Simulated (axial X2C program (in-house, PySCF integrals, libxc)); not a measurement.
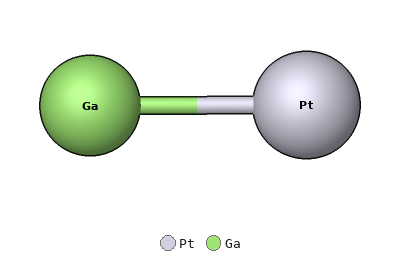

The molecule at the reference distance of 2.282 Å.

**Relativistic diatomic calculation, with input and output: PtGa**

- system: PtGa, single determinant with M_S = 1/2 and |Λ| = 0.
- method: M06, spin-free X2C-1e, Pt dyall-cv3z, Ga dyall-cv3z (cores contracted) (axial X2C program (in-house, PySCF integrals, libxc))

### What the run reported

- outcome: not converged in a step after the SCF shown
- largest ⟨S²⟩ along the curve: 0.75
- hardware: 1 thread of AMD EPYC (Zen 3), 16 GiB of memory available, shared host
- wall time: 2.4 s
- peak memory: 0.9 GiB

### Diagnosis

The SCF whose log is shown converged, but a later step did not. The run therefore gave no full result.

### The input
```
{"zs": [78, 31], "q": 0, "bas": ["dyall-cv3z", "dyall-cv3z"], "levels": ["PBE0", "HF", "M06"], "cc": true, "r0": 2.47, "thr": -1.0, "nmax": 90, "npts": 10, "nst": 2, "ntry": 6}
```

The line is the task of a batch: nuclear charges, charge, bases, the levels to run, a first guess of the distance and further settings. This report covers M06 without spin-orbit coupling. The log is that of the reference distance 2.282 Å.

Launched within a batch (the task file carries these settings):
```bash
python <driver script> task.json out
```

### Log
```
spin-free X2C-1e  M06
basis functions 286  fitting functions 1484  grid points 5798
iter        total energy     max residual
   1     -20360.293874022     6.06e-01
   2     -20360.308222922     8.46e-03
   3     -20360.309150045     3.37e-02
   4     -20360.309347765     2.76e-02
   5     -20360.309419283     3.63e-03
   6     -20360.309434299     7.27e-03
   7     -20360.309442629     4.57e-04
   8     -20360.309444176     9.92e-04
   9     -20360.309444737     4.59e-04
  10     -20360.309444893     1.73e-04
  11     -20360.309444936     7.67e-05
  12     -20360.309444944     2.75e-05
  13     -20360.309444945     4.47e-06
converged
one-electron -29084.40079488  Coulomb 8601.29598718  exact exchange -116.15305986  xc functional -321.76608044  nuclear repulsion 560.71450307
```

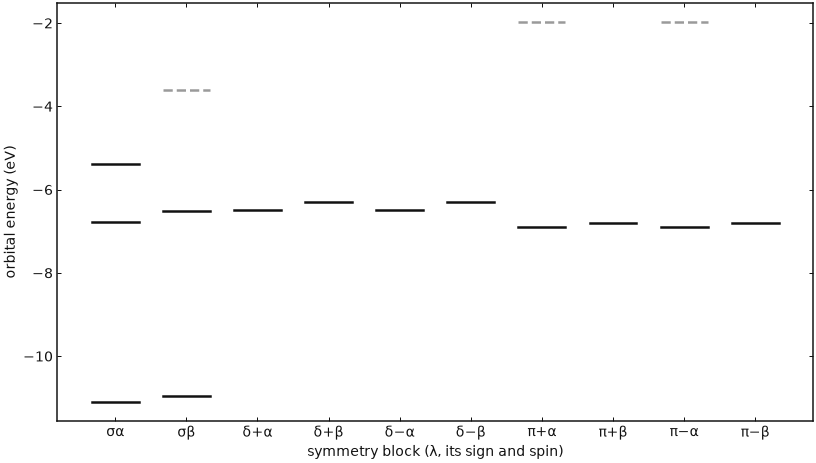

Orbital energies near the frontier at 2.28 Å, filled (solid) and empty (dashed); a label such as π−α means λ = −1 and α spin. The highest filled orbital (σα; 46 % Pt s, 42 % Ga p) lies at −5.38 eV, the lowest empty one (σβ; 46 % Pt s, 40 % Ga p) at −3.61 eV.
